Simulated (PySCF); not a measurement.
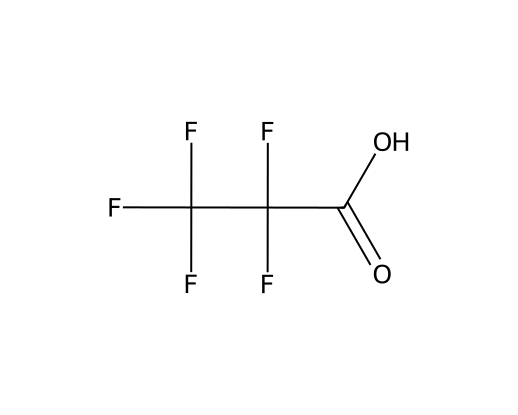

(Drawn from a calculation with PySCF.)

Skeletal drawing of a molecule.

> Give its SMILES.

O=C(O)C(F)(F)C(F)(F)F

> Give the formula, hydrogens included.

C3HF5O2.

> An optimisation with PBE0-D3(BJ)/def2-SVP gave a structure of which point group?

C1. Other conformers may differ.

Run time: the PBE0-D3(BJ)/def2-SVP geometry optimisation behind this (11 atoms in its input) needed 82 s of wall time on one thread (processor not recorded).
